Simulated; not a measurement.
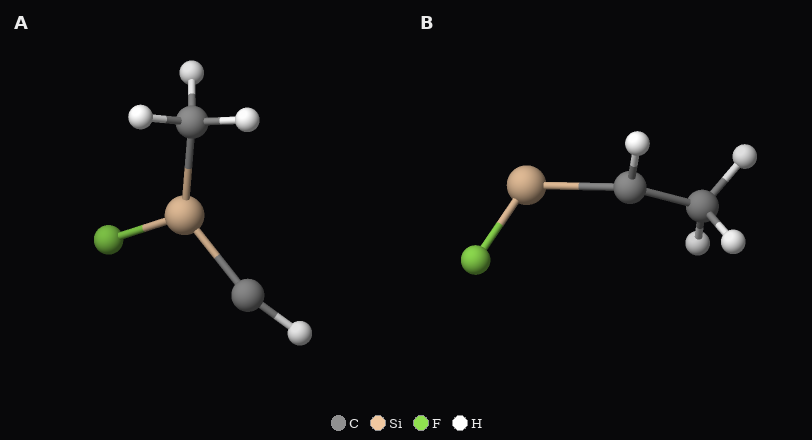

2 stationary structures of one formula. Charge +1, singlet. Geometries: PBE-D4/def2-SVP. Electronic energies: PBE-D4/def2-SVP, without zero-point energy. No frequency run is at hand to confirm each as a minimum. Each is one conformer, not always the lowest.

Rank them by energy, lowest first.

B is lowest (C1); A lies 1.694 eV above it.

Time and hardware: of two timed runs behind this (inputs of 8 atoms), the shorter took 12 s of wall time and the longer 29 s, on 2 threads of Arm Neoverse V2. The hosts were shared with other jobs. The program was a development build.
